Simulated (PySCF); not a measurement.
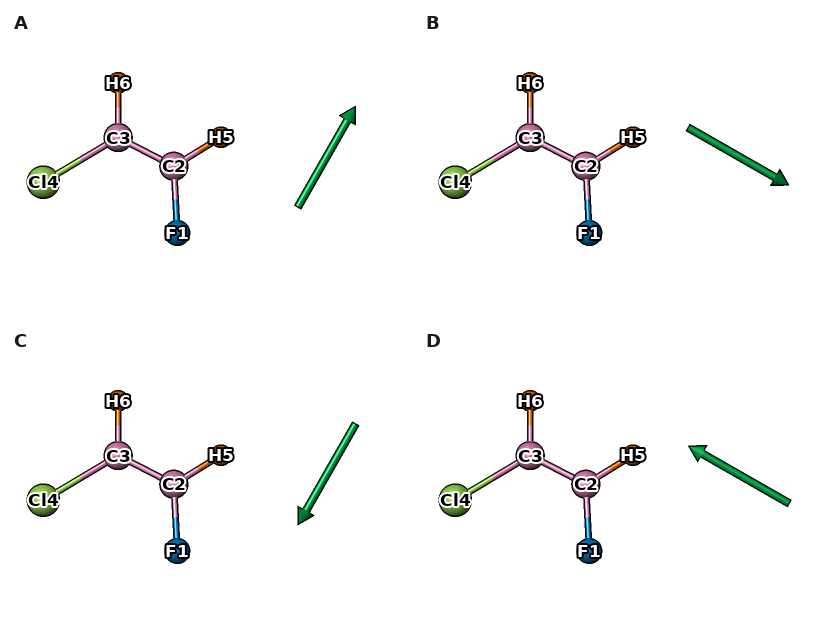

The same molecule four times, each with an arrow. Computed geometry: PBE0-D3(BJ)/def2-TZVP optimisation. No frequency run is at hand to confirm it as a minimum. Level of theory: WP04/pcSseg-2 in chloroform (IEF-PCM) (PySCF 2.14.0).

Question: Which arrow points along the dipole moment, from the negative to the positive end?

Answer: A. The dipole moment is 2.65 D; it points from the side of Cl4 to the side of H5, H6 (the outermost atoms at the two ends).

The WP04/pcSseg-2 NMR shielding run behind this (6 atoms in its input) took 17 s of wall time on one thread of Arm Neoverse N1, with a peak memory of 0.74 GiB. The host was shared, so the time is rough.
